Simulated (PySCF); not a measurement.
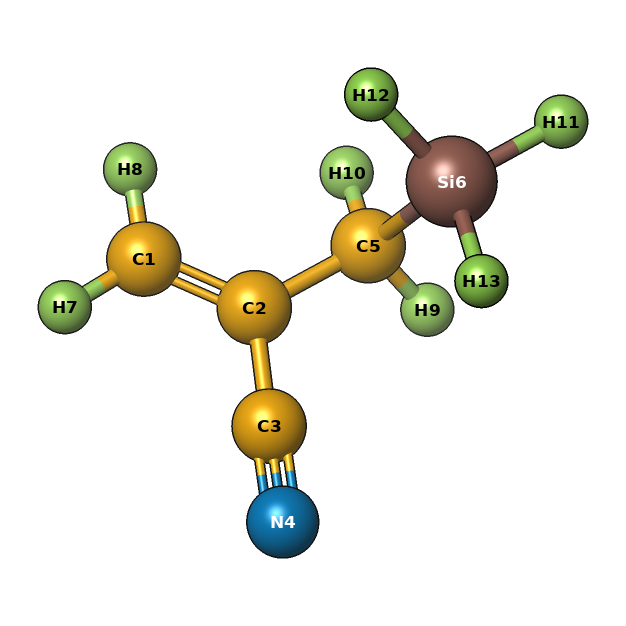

Computed geometry: GFN2-xTB optimisation. No frequency run is at hand to confirm it as a minimum. Properties computed with B3LYP/pcJ-1 indirect spin-spin coupling, non-relativistic, gas phase (PySCF 2.14.0). Isotopes: 13C, 1H, 15N, 29Si.

Give the spin–spin coupling constants of these pairs, with the number of bonds between them: C3/N4, C5/Si6, Si6/H11, Si6/H12, Si6/H13, C2/Si6, C2/N4, Si6/H9, Si6/H10, C1/N4, C1/Si6, C3/Si6.

| pair | bonds apart | J (Hz) |
| --- | --- | --- |
| C3, N4 | 1 | −22.2 |
| C5, Si6 | 1 | −42.3 |
| Si6, H11 | 1 | −210.2 |
| Si6, H12 | 1 | −218.4 |
| Si6, H13 | 1 | −223.4 |
| C2, Si6 | 2 | 5.6 |
| C2, N4 | 2 | 3.6 |
| Si6, H9 | 2 | 8.1 |
| Si6, H10 | 2 | 6.1 |
| C1, N4 | 3 | −1.9 |
| C1, Si6 | 3 | −5.0 |
| C3, Si6 | 3 | −2.0 |

The geometry is semi-empirical. Around Si such bond lengths and angles can be off by a tenth of an ångström or more and by several degrees, and values that hang on the shape move with them.

Timing: the B3LYP/pcJ-1 indirect spin-spin coupling run behind this (13 atoms in its input) took 49 s (wall time) on one thread of Arm Neoverse V2, with a peak memory of 0.95 GiB. The host was shared, so the time is rough.
